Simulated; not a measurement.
# SrTaBr5: a trial structure relaxed

Where does SrTaBr5 go from the start given, TbIn5Rh type (P4/mmm, No. 123)?

Program: an electronic-structure code. Level of theory: DFT PBE, scalar-relativistic, plane waves, PAW. These are calculated values, not measurements.

1 further run of the same task is left out (set aside as unsound or not needed).

### 1 The starting structure

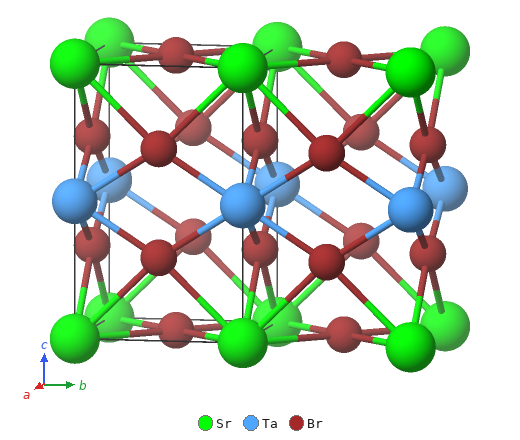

Start, viewed slightly off an axis; strontium green, tantalum blue, bromine red. 1×2×1 cells are drawn. Atoms on the faces are drawn again on the opposite ones.

As a file:

```xyz
7
Lattice="4.9654 0.0000 0.0000 0.0000 4.9654 0.0000 0.0000 0.0000 8.0278" Properties=species:S:1:pos:R:3 pbc="T T T"
Sr    0.0000    0.0000    0.0000
Ta    0.0000    0.0000    4.0139
Br    2.4827    2.4827    0.0000
Br    0.0000    2.4827    2.4236
Br    2.4827    0.0000    2.4236
Br    0.0000    2.4827    5.6042
Br    2.4827    0.0000    5.6042
```

### 2 A first look at the start

Input file input.yaml:

```yaml
crystal:
  lattice:
    - [4.9653997304, 0.0, 0.0]
    - [0.0, 4.9653997304, 0.0]
    - [0.0, 0.0, 8.0277560423]
  atoms:
    - { symbol: Sr, position: [0.0, 0.0, 0.0] }
    - { symbol: Ta, position: [0.0, 0.0, 0.5] }
    - { symbol: Br, position: [0.5, 0.5, 0.0] }
    - { symbol: Br, position: [0.0, 0.5, 0.3019] }
    - { symbol: Br, position: [0.5, 0.0, 0.3019] }
    - { symbol: Br, position: [0.0, 0.5, 0.6981] }
    - { symbol: Br, position: [0.5, 0.0, 0.6981] }
basis:
  ecutwfc: 420
kpoints:
  mp_grid: { grid: [4, 4, 2] }
hamiltonian:
  xc: pbe
scf:
  occupations: { method: gaussian, width: 0.1 }
  lower_state_search: "off"
output:
  forces: true
  stress: true
  eigenvalues: true
```

Command:

```bash
$ dft run input.yaml --threads 1 --pin off --max-ram 2560MiB --backend cpu --events-out ev --progress --plain --runs-dir out
```

Output, cut to the lines that bear on the results:

```text
[...]
SCF converged after 8 iterations
Free energy (F): -27397.543631 eV
[...]
E sigma→0 (E₀):  -27397.533033 eV
Entropy (-TS):   -0.021195 eV (-3.028 meV/atom)
Fermi energy:    6.730771 eV
[...]
--- Forces (eV/Å), atoms counted from 1 ---
  atom   1  Sr    -0.00000000    -0.00000000     0.00000000
  atom   2  Ta    -0.00000000     0.00000000     0.00000000
  atom   3  Br     0.00000000     0.00000000     0.00000000
  atom   4  Br     0.00000000     0.00000000     0.79852597
  atom   5  Br     0.00000000     0.00000000     0.79852597
  atom   6  Br     0.00000000     0.00000000    -0.79852597
  atom   7  Br     0.00000000     0.00000000    -0.79852597
[...]
--- Stress (GPa, compression-positive) ---
       -5.814957       0.000000       0.000000
        0.000000      -5.814957       0.000000
        0.000000       0.000000       0.811261
  P = ⅓ Tr σ = -3.6062 GPa (-36.062 kbar)
--- Band table (eV; the first three rows and the last of 12) ---
[...]
```

Wall time 5.3 s (1 thread of Intel Xeon Platinum 8259CL at 2.50GHz (Skylake/Cascade Lake), shared host); peak memory 0.49 GiB.

Read-out: pressure -3.6 GPa, largest force 0.80 eV/Å, gap on this mesh none (metal). Stress or forces are large, so a loose relaxation on a coarse mesh comes first.

### 3 Rough relaxation on the coarse mesh

input.yaml: that of step 2 with these lines changed.

```diff
@@ -7,3 +7,3 @@
     - { symbol: Sr, position: [0.0, 0.0, 0.0] }
-    - { symbol: Ta, position: [0.0, 0.0, 0.5] }
+    - { symbol: Ta, position: [0.0, 0.0, 0.5], spin: 1.36 }
     - { symbol: Br, position: [0.5, 0.5, 0.0] }
@@ -26 +26,9 @@
   eigenvalues: true
+  populations: true
+magnetization:
+  spin_polarized: true
+relax:
+  adjacent_minimum: "off"
+  f_tol: 0.04
+  max_steps: 70
+  cell: { stress_tol: 0.4 }
```

Command:

```bash
$ dft run input.yaml --threads 1 --pin off --max-ram 2560MiB --backend cpu --events-out ev --progress --plain --runs-dir out
```

Output:

```text
Warning: RAYON_NUM_THREADS=1 ignored (pool sized by the plan → 1); use --threads N
Engine: dft, x86_64-unknown-linux-gnu
Pseudopotentials: kind: paw
Pseudopotential: Sr, paw, valence charge 10, recommended cutoff 420 eV (normal), Sr.paw
Pseudopotential: Ta, paw, valence charge 13, recommended cutoff 420 eV (normal), Ta.paw
Pseudopotential: Br, paw, valence charge 7, recommended cutoff 420 eV (normal), Br.paw
Functional definition: PBE
  parameter kappa = 0.804
  parameter beta = 0.06672455060314922
  exchange = pbe_x(kappa = kappa, mu = beta*pi^2/3)
  correlation = pbe_c(beta = beta)
Crystal: 7 atoms, lattice volume = 197.926 Å³
Basis set: ecut = 420 eV, 3911 PW (Γ), exchange–correlation on 72×72×108 points (8 copies of the dense FFT grid, shifted against one another)
Bands: 37, of which v1, the nominal top of the filled ones, is band 29 counted from 1 (28 counted from 0)
Symmetry: 16 space group operations
Space group: P4/mmm (ITA 123), of the structure as read, at distance tolerance 5.8e-5 Å
Magnetic group: BNS 123.339 (UNI 999), of the structure as read, at distance tolerance 5.8e-5 Å
k-points: 12 of 32
Non-local potential: Sr, projectors of the file, l = 0: 3, l = 1: 2, l = 2: 2
Non-local potential: Ta, projectors of the file, l = 0: 3, l = 1: 2, l = 2: 2, l = 3: 1
Non-local potential: Br, projectors of the file, l = 0: 2, l = 1: 2, l = 2: 2
PAW form: soft (Blöchl's): semilocal exchange-correlation on the pseudo side does not see the compensation charge
PAW one-centre angular grid: Sr, 110 points (default); XC on 64 Gauss nodes
PAW one-centre angular grid: Ta, 590 points (default); XC on 64 Gauss nodes
PAW one-centre angular grid: Br, 110 points (default); XC on 64 Gauss nodes
Initial density: superposition of atomic densities (chi_scale 0.1, normalization cell, long waves kept (reshape's long-wave potential 0.05 eV rms))
Starting moments: Σ|m| = 1.36 μB on 1 of 7 sites
Initial wavefunctions: pseudopotential atomic-orbital guess
Functional: x = pbe(κ = 0.804, μ = 0.2195149727645171), c = pbe(β = 0.06672455060314922)
SCF iter   1: F=—  HF=-27399.668791 eV  |F-HF|=—  |Δ(HF+E_count)|=         —  Δρ=3.63e-2 (↑2.21e-2 ↓3.63e-2)  dr2=1.29e1  dr2_m=3.62e-1  M=0.340 μB ∫|m|=0.841 μB  β_m=0.30  ethr=3.10e-3  ⟨swp⟩=9.0  Hψ=4934  notcnv=0
preconditioner: auto → Kerker (q_TF=auto, 2.224 Å⁻¹)  [metal: Δε(μ)=0.074 eV  Ē_g=7.059 eV  σ=0.100 eV  W_gap=0.38  n_scr=36 (ndim 8)  ℏωp=17.1 eV  f_vac=0.014  D(μ)=5.39/eV (n_scr^D=36)]
spin=Collinear: Kerker preconditioning applied to the charge; magnetization (m = ρ↑ − ρ↓) channel mixes plain (no charge-response kernel on spin).
SCF iter   2: F=—  HF=-27398.303747 eV  |F-HF|=—  |Δ(HF+E_count)|=    1.37e0  Δρ=1.80e-2 (↑1.51e-2 ↓1.80e-2)  dr2=2.39e0  dr2_m=2.17e-1  M=0.335 μB ∫|m|=0.658 μB  β_m=0.30  ethr=3.10e-3  ⟨swp⟩=3.4  Hψ=1684  notcnv=0  defer=61
SCF iter   3: F=—  HF=-27397.959938 eV  |F-HF|=—  |Δ(HF+E_count)|=   3.44e-1  Δρ=1.15e-2 (↑1.05e-2 ↓1.15e-2)  dr2=1.28e0  dr2_m=1.02e-1  M=0.429 μB ∫|m|=0.659 μB  β_m=0.30  ethr=3.10e-3  ⟨swp⟩=2.0  Hψ=995  notcnv=0  defer=66
SCF iter   4: F=—  HF=-27397.613693 eV  |F-HF|=—  |Δ(HF+E_count)|=   3.46e-1  Δρ=6.69e-3 (↑6.69e-3 ↓6.07e-3)  dr2=2.81e-1  dr2_m=3.95e-2  M=0.750 μB ∫|m|=0.863 μB  β_m=1.00  ethr=2.20e-3  ⟨swp⟩=2.9  Hψ=1752  notcnv=0  defer=66
SCF iter   5: F=—  HF=-27397.611151 eV  |F-HF|=—  |Δ(HF+E_count)|=   2.54e-3  Δρ=3.66e-3 (↑3.66e-3 ↓3.02e-3)  dr2=9.67e-2  dr2_m=8.85e-3  M=0.937 μB ∫|m|=1.058 μB  β_m=1.00  ethr=4.85e-4  ⟨swp⟩=2.2  Hψ=1121  notcnv=0  defer=67
SCF iter   6: F=—  HF=-27397.608087 eV  |F-HF|=—  |Δ(HF+E_count)|=   3.06e-3  Δρ=2.74e-3 (↑2.74e-3 ↓1.54e-3)  dr2=3.52e-2  dr2_m=4.77e-3  M=1.059 μB ∫|m|=1.216 μB  β_m=1.00  ethr=1.67e-4  ⟨swp⟩=2.2  Hψ=1651  notcnv=0  defer=66
SCF iter   7: F=—  HF=-27397.620406 eV  |F-HF|=—  |Δ(HF+E_count)|=   1.23e-2  Δρ=2.84e-3 (↑2.38e-3 ↓2.84e-3)  dr2=3.33e-2  dr2_m=7.34e-3  M=1.267 μB ∫|m|=1.417 μB  β_m=1.00  ethr=6.08e-5  ⟨swp⟩=2.0  Hψ=1573  notcnv=0  defer=67
SCF iter   8: F=—  HF=-27397.634004 eV  |F-HF|=—  |Δ(HF+E_count)|=   1.36e-2  Δρ=2.55e-3 (↑1.95e-3 ↓2.55e-3)  dr2=2.90e-2  dr2_m=4.98e-3  M=1.425 μB ∫|m|=1.594 μB  β_m=1.00  ethr=5.74e-5  ⟨swp⟩=2.6  Hψ=1403  notcnv=0  defer=67
SCF iter   9: F=—  HF=-27397.638889 eV  |F-HF|=—  |Δ(HF+E_count)|=   4.89e-3  Δρ=1.41e-3 (↑1.28e-3 ↓1.41e-3)  dr2=5.71e-3  dr2_m=2.21e-3  M=1.518 μB ∫|m|=1.717 μB  β_m=1.00  ethr=4.99e-5  ⟨swp⟩=2.2  Hψ=1371  notcnv=0  defer=67
SCF iter  10: F=—  HF=-27397.642090 eV  |F-HF|=—  |Δ(HF+E_count)|=   3.20e-3  Δρ=7.92e-4 (↑7.92e-4 ↓7.66e-4)  dr2=1.70e-3  dr2_m=8.15e-4  M=1.575 μB ∫|m|=1.795 μB  β_m=1.00  ethr=9.85e-6  ⟨swp⟩=2.2  Hψ=1473  notcnv=0  defer=67
SCF iter  11: F=—  HF=-27397.643883 eV  |F-HF|=—  |Δ(HF+E_count)|=   1.79e-3  Δρ=4.13e-4 (↑4.13e-4 ↓3.77e-4)  dr2=4.53e-4  dr2_m=1.26e-4  M=1.592 μB ∫|m|=1.828 μB  β_m=0.30  ethr=2.93e-6  ⟨swp⟩=2.0  Hψ=1516  notcnv=0  defer=67
Mixer restart at iter 11: flushing history
spin-set hold released at iteration 11 (site moments contracting): the magnetisation degrees of freedom join the quasi-Newton model from the next iteration; the mixer history was flushed
SCF iter  12: F=—  HF=-27397.644561 eV  |F-HF|=—  |Δ(HF+E_count)|=   6.78e-4  Δρ=3.35e-4 (↑3.35e-4 ↓3.27e-4)  dr2=2.12e-4  dr2_m=1.46e-4  M=1.603 μB ∫|m|=1.839 μB  β_m=0.65  ethr=7.81e-7  ⟨swp⟩=1.3  Hψ=839  notcnv=0  defer=67
SCF iter  13: F=—  HF=-27397.645704 eV  |F-HF|=—  |Δ(HF+E_count)|=   1.14e-3  Δρ=2.89e-4 (↑2.89e-4 ↓2.59e-4)  dr2=2.25e-4  dr2_m=1.02e-4  M=1.638 μB ∫|m|=1.880 μB  β_m=0.82  ethr=3.66e-7  ⟨swp⟩=2.0  Hψ=1520  notcnv=0  defer=67
SCF iter  14: F=—  HF=-27397.645894 eV  |F-HF|=—  |Δ(HF+E_count)|=   1.90e-4  Δρ=7.52e-5 (↑7.52e-5 ↓6.03e-5)  dr2=5.29e-5  dr2_m=3.53e-6  M=1.659 μB ∫|m|=1.910 μB  β_m=0.91  ethr=3.66e-7  ⟨swp⟩=2.0  Hψ=1519  notcnv=0  defer=67
SCF iter  15: F=—  HF=-27397.646019 eV  |F-HF|=—  |Δ(HF+E_count)|=   1.25e-4  Δρ=3.84e-5 (↑3.84e-5 ↓2.13e-5)  dr2=1.10e-5  dr2_m=9.11e-7  M=1.664 μB ∫|m|=1.918 μB  β_m=0.96  ethr=9.12e-8  ⟨swp⟩=2.0  Hψ=1523  notcnv=0  defer=68
SCF iter  16: F=—  HF=-27397.646020 eV  |F-HF|=—  |Δ(HF+E_count)|=   2.46e-7  Δρ=1.52e-5 (↑1.38e-5 ↓1.52e-5)  dr2=2.29e-6  dr2_m=1.46e-7  M=1.663 μB ∫|m|=1.917 μB  β_m=0.98  ethr=1.90e-8  ⟨swp⟩=2.3  Hψ=1288  notcnv=0  defer=68
SCF iter  17: F=—  HF=-27397.646020 eV  |F-HF|=—  |Δ(HF+E_count)|=   4.80e-7  Δρ=3.78e-6 (↑3.50e-6 ↓3.78e-6)  dr2=2.54e-7  dr2_m=1.82e-9  M=1.661 μB ∫|m|=1.915 μB  β_m=0.99  ethr=3.95e-9  ⟨swp⟩=2.0  Hψ=1441  notcnv=0  defer=68
iter 18 did not close the SCF: its close was put off until two iterations running show no level that it waits for move by more than its bar (scf_convergence_deferred on its scf_iter line)
SCF iter  18: F=-27397.646020 eV  HF=-27397.646020 eV  |F-HF|=1.52e-8  |Δ(HF+E_count)|=   1.72e-7  Δρ=1.35e-6 (↑1.26e-6 ↓1.35e-6)  dr2=4.88e-8  dr2_m=5.11e-10  M=1.661 μB ∫|m|=1.915 μB  β_m=0.99  ethr=1.72e-10  ⟨swp⟩=13.8  Hψ=4419  notcnv=0
iter 19 did not close the SCF: its close was put off until two iterations running show no level that it waits for move by more than its bar (scf_convergence_deferred on its scf_iter line)
SCF iter  19: F=-27397.646020 eV  HF=-27397.646020 eV  |F-HF|=2.49e-9  |Δ(HF+E_count)|=   3.16e-8  Δρ=6.83e-7 (↑6.83e-7 ↓5.97e-7)  dr2=1.09e-8  dr2_m=2.44e-10  M=1.661 μB ∫|m|=1.914 μB  β_m=1.00  ethr=8.41e-11  ⟨swp⟩=2.0  Hψ=2956  notcnv=0
SCF iter  20: F=-27397.646020 eV  HF=-27397.646020 eV  |F-HF|=8.37e-10  |Δ(HF+E_count)|=   3.00e-9  Δρ=2.26e-7 (↑1.97e-7 ↓2.26e-7)  dr2=1.72e-9  dr2_m=8.33e-12  M=1.661 μB ∫|m|=1.914 μB  ethr=1.89e-11  ⟨swp⟩=1.8  Hψ=2252  notcnv=0
SCF 1 converged in 20 iterations: F = -27397.646020 eV  dr2 = 1.72e-9
relax step   1: F+E_penalty+E_count = -27397.64602036 eV  Δ(F+E_penalty+E_count) = +0.000e0 eV  max|allowed force component| = 5.616e-1 eV/Å  Δτ_max = 0.0000 Å  P = -2.587 GPa  Ω = 197.926 Å³  (20 SCF iters, dr2 threshold 1.00e-7 eV, accepted)
[... 18 lines left out ...]
relax step   2: F+E_penalty+E_count = -27398.40119764 eV  Δ(F+E_penalty+E_count) = -7.552e-1 eV  max|allowed force component| = 9.091e-2 eV/Å  Δτ_max = 0.1076 Å  P = +0.561 GPa  Ω = 187.339 Å³  energy of the carried Pulay correction = +9.994e-4 eV  (8 SCF iters, dr2 threshold 7.00e-7 eV, accepted)
[... 19 lines left out ...]
relax step   3: F+E_penalty+E_count = -27398.55143603 eV  Δ(F+E_penalty+E_count) = -1.502e-1 eV  max|allowed force component| = 1.102e-1 eV/Å  Δτ_max = 0.0360 Å  P = +0.818 GPa  Ω = 189.819 Å³  energy of the carried Pulay correction = +7.604e-4 eV  (10 SCF iters, dr2 threshold 7.00e-7 eV, accepted)
[... 18 lines left out ...]
relax step   4: F+E_penalty+E_count = -27398.56306079 eV  Δ(F+E_penalty+E_count) = -1.162e-2 eV  max|allowed force component| = 2.206e-1 eV/Å  Δτ_max = 0.0617 Å  P = -0.018 GPa  Ω = 197.134 Å³  energy of the carried Pulay correction = +7.289e-5 eV  (10 SCF iters, dr2 threshold 7.00e-7 eV, accepted)
[... 13 lines left out ...]
relax step   5: F+E_penalty+E_count = -27398.57667127 eV  Δ(F+E_penalty+E_count) = -1.361e-2 eV  max|allowed force component| = 2.328e-3 eV/Å  Δτ_max = 0.0255 Å  P = +0.010 GPa  Ω = 195.649 Å³  energy of the carried Pulay correction = +2.104e-4 eV  (7 SCF iters, dr2 threshold 7.00e-7 eV, accepted)
[... 13 lines left out ...]
relax step   6: F+E_penalty+E_count = -27398.57778249 eV  Δ(F+E_penalty+E_count) = -1.111e-3 eV  max|allowed force component| = 2.360e-3 eV/Å  Δτ_max = 0.0000 Å  P = +0.022 GPa  Ω = 195.649 Å³  stress off target by 5.01e-2 GPa  SCF on the basis re-selected at this cell (its energy is not comparable with the rows above)  (6 SCF iters)
basis re-selected at this cell: Δ(F+E_penalty+E_count) = -1.111e-3 eV, ΔP = +0.012 GPa vs the last step (what re-selecting the basis moved, of the pressure what is left beyond the Pulay correction that the steps carried, after the strain that the cell walked since its last selection, with what the two solves' SCF thresholds leave and, on support functions, any second-order correction that the steps lacked; it is no measure of the basis error at this ecutwfc). The dense FFT grid was sized anew with the basis: this SCF ran on 32×32×64 points, the steps before it on 36×36×54, so part of this shift can come from that change (see relax.cell in the input reference). This SCF's stress stands 5.01e-2 GPa from its target on what of the cell is left free (relax.cell.stress_tol is 4.00e-1 GPa) and its largest allowed force component is 2.36e-3 eV/Å (relax.f_tol is 4.00e-2 eV/Å): within both
SCF converged after 6 iterations
Magnetization: 1.8624 μB (29.9312 up, 28.0688 down)
Absolute magnetization: 2.0413 μB (∫|ρ↑−ρ↓|, with the PAW one-centre terms)
Spin contamination: 0.0162 ħ² per cell (⟨S²⟩ above its minimum at these occupations)
Per-site moments (μB) at R_I (Å): [(0.001755814821430039, 1.3595930809804422), (1.2518654889661887, 1.16199493622347), (0.005296783273834357, 1.3595930809804422), (-0.0003903823127466119, 1.16199493622347), (-0.00039038231274642207, 1.1619949362234703), (-0.0003903823127466925, 1.1619949362234707), (-0.00039038231274645644, 1.1619949362234707)]
Free energy (F): -27398.577782 eV
Harris-Foulkes:  -27398.577782 eV  (|F-HF|=3.33e-9)
Internal energy: -27398.570911 eV  (E = F + TS)
E sigma→0 (E₀):  -27398.574347 eV
Entropy (-TS):   -0.006872 eV (-0.982 meV/atom)
Fermi energy:    7.640648 eV
--- Per-component energies (eV) ---
  E_band       = -387.910191
  E_kinetic    = 1276.499774
  E_local      = -2893.596828  (includes V_loc(G=0)·N_el)
  E_nonlocal   = 566.777411
  E_hartree    = 877.927696
  E_xc         = -1713.100984
  E_vxc        = -882.545835  (∫ρ·V_xc dr)
  E_paw        = -22324.019637  (= ΣΔE_a)
  E_vpaw       = -210.899197  (= ΣTr[D̂ρ^β])
  E_aug_tail   = 0.000160  (compensation charges beyond the density's cutoff)
  E_ewald      = -3189.058502
  E_smearing   = -0.006872  (= −TS)
  E_closure    = -0.000000  (closes the sum)
  Σ components = -27398.577782   (vs F -27398.577782, Δ=0.00e0)
--- Forces (eV/Å), atoms counted from 1 ---
  atom   1  Sr    -0.00000000    -0.00000000     0.00000000
  atom   2  Ta    -0.00000000    -0.00000000     0.00000000
  atom   3  Br     0.00000000     0.00000000     0.00000000
  atom   4  Br     0.00000000     0.00000000     0.00236050
  atom   5  Br     0.00000000     0.00000000     0.00236050
  atom   6  Br     0.00000000     0.00000000    -0.00236050
  atom   7  Br     0.00000000     0.00000000    -0.00236050
  max |Σ_I F_I| component: 2.96e-30 eV/Å
--- Stress (GPa, compression-positive) ---
        0.050140       0.000000       0.000000
        0.000000       0.050140       0.000000
        0.000000       0.000000      -0.034439
  P = ⅓ Tr σ = 0.0219 GPa (0.219 kbar)
--- Band table (eV; the first three rows and the last of 24) ---
  k-point 0 ↑: bands = ["-62.0736", "-30.0242", "-28.6609", "-28.6045", "-28.6045", "-11.9812", "-11.9250", "-11.9250", "-9.1245", "-8.4548", "-8.2213", "-7.8315", "-7.3153", "1.2047", "1.8609", "1.8609", "2.2145", "2.2145", "2.5303", "3.0908", "3.6011", "3.6011", "5.2798", "5.3222", "5.4765", "5.4765", "5.5334", "5.5334", "6.1440", "6.6326", "8.0661", "8.2000", "9.1662", "9.1662", "9.6351", "9.9117", "9.9886"]
[... 3 lines left out ...]
--- Relaxed structure (5 steps of the walk, 5 accepted, 1 SCFs on fresh bases) ---
  F+E_penalty+E_count = -27398.57778249 eV   max|allowed force component| = 2.360e-3 eV/Å   (the final SCF, on the basis selected at the relaxed cell)
  cell:  # Å, volume = 195.6489 Å³
    - [4.6612241804391825, -2.4614164275139667e-33, 0.0]
    - [-2.4614164275139667e-33, 4.6612241804391825, 0.0]
    - [0.0, 0.0, 9.00487049459702]
  atoms:
    - { symbol: Sr, position: [-4.1038038728250446e-35, -3.65792644782401e-36, 3.704412113962401e-19] }
    - { symbol: Ta, position: [3.896016334960485e-35, 3.614637377435562e-36, 0.5] }
    - { symbol: Br, position: [0.5, 0.5, 3.704412113962401e-19] }
    - { symbol: Br, position: [2.6839223640838845e-35, 0.5, 0.324290187994764] }
    - { symbol: Br, position: [0.5, 8.874259429631916e-37, 0.3242901879947639] }
    - { symbol: Br, position: [3.1687599524345234e-35, 0.5, 0.6757098120052363] }
    - { symbol: Br, position: [0.5, -7.142696614094238e-36, 0.6757098120052363] }
--- Löwdin populations: 7 sites ---
  site symbol       q [e]    m [muB]
     0     Sr      8.3943     0.0023
     1     Ta     12.3707     1.8415
     2     Br      7.6698     0.0015
     3     Br      7.2881    -0.0079
     4     Br      7.2881    -0.0079
     5     Br      7.2881    -0.0079
     6     Br      7.2881    -0.0079
  spilling = 0.007118 (of n_electrons = 58.000000)
```

It took 80 s on 1 thread of Intel Xeon Platinum 8259CL at 2.50GHz (Skylake/Cascade Lake), shared host; peak memory 0.6 GiB.

The steps of the relaxation:

```
step  E - E(step 1) (eV/cell)  largest force component (eV/Å)  pressure (GPa)  volume (Å³)
   1                   0.0000                          0.5616           -2.59       197.93
   2                  -0.7552                          0.0909            0.56       187.34
   3                  -0.9054                          0.1102            0.82       189.82
   4                  -0.9170                          0.2206           -0.02       197.13
   5                  -0.9307                          0.0023            0.01       195.65
   6                  -0.9318                          0.0024            0.02       195.65
```

Step 1 is the start. Step 6 repeats the geometry before it on a plane-wave basis chosen anew for that cell, so its energy need not be comparable with the rows above.

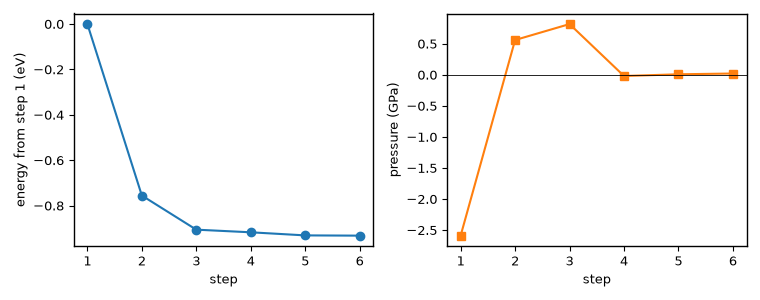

Energy and pressure along the relaxation.

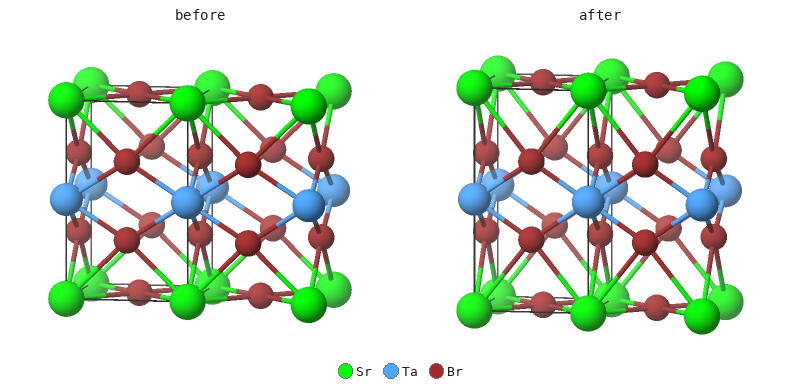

The structure before (left) and after (right) the relaxation, drawn at the same scale.

|  | before | after | change |
| --- | --- | --- | --- |
| a (Å) | 4.965 | 4.661 | -6.1 % |
| b (Å) | 4.965 | 4.661 | -6.1 % |
| c (Å) | 8.028 | 9.005 | +12.2 % |
| volume (Å³/atom) | 28.28 | 27.95 | -1.2 % |
| shortest distance (Å) | 2.948 | 2.817 | -4.5 % |
| space group (0.01 Å) | P4/mmm | P4/mmm | same |

The run keeps the 16 symmetry operations of the start, so it could not have lowered the symmetry.

Site by site:

| atom | moment in the atom's sphere (μB) | Löwdin electrons |
| --- | --- | --- |
| Sr1 | 0.00 | 8.39 |
| Ta2 | 1.25 | 12.37 |
| Br3 | 0.01 | 7.67 |
| Br4 | 0.00 | 7.29 |
| Br5 | 0.00 | 7.29 |
| Br6 | 0.00 | 7.29 |
| Br7 | 0.00 | 7.29 |

The Löwdin counts miss 0.41 of the 58 electrons, which the atomic orbitals do not span, so they are no charges.

[end of part 1 of 2]
